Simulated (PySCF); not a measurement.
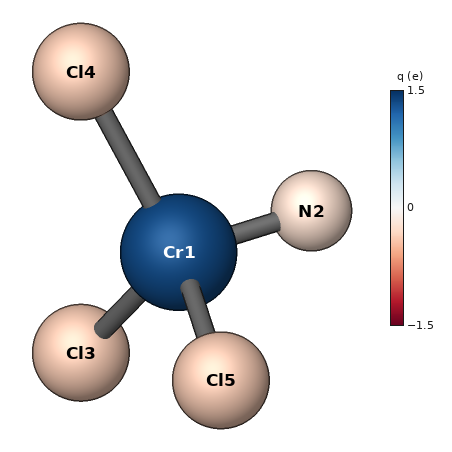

Atoms are coloured by their atomic polar tensor charges. The species is neutral and a spin singlet. The computed structure is the end point of a PBE0/def2-SVP optimisation. Method: RKS-based PBE0, Cr def2-SVP, N def2-SVP, Cl def2-SVP; non-relativistic; density fitting (PySCF 2.14.0).

Give the atomic polar tensor charges atom by atom.

```json
{"atom": "Cr1", "value (e)": "1.34"}
{"atom": "N2", "value (e)": "−0.24"}
{"atom": "Cl3", "value (e)": "−0.37"}
{"atom": "Cl4", "value (e)": "−0.37"}
{"atom": "Cl5", "value (e)": "−0.37"}
```

The search tried a few shapes and spins; others may lie lower.

Run time: the PySCF run behind this (5 atoms in its input) took 29 s (wall time) on 4 threads (processor not recorded).
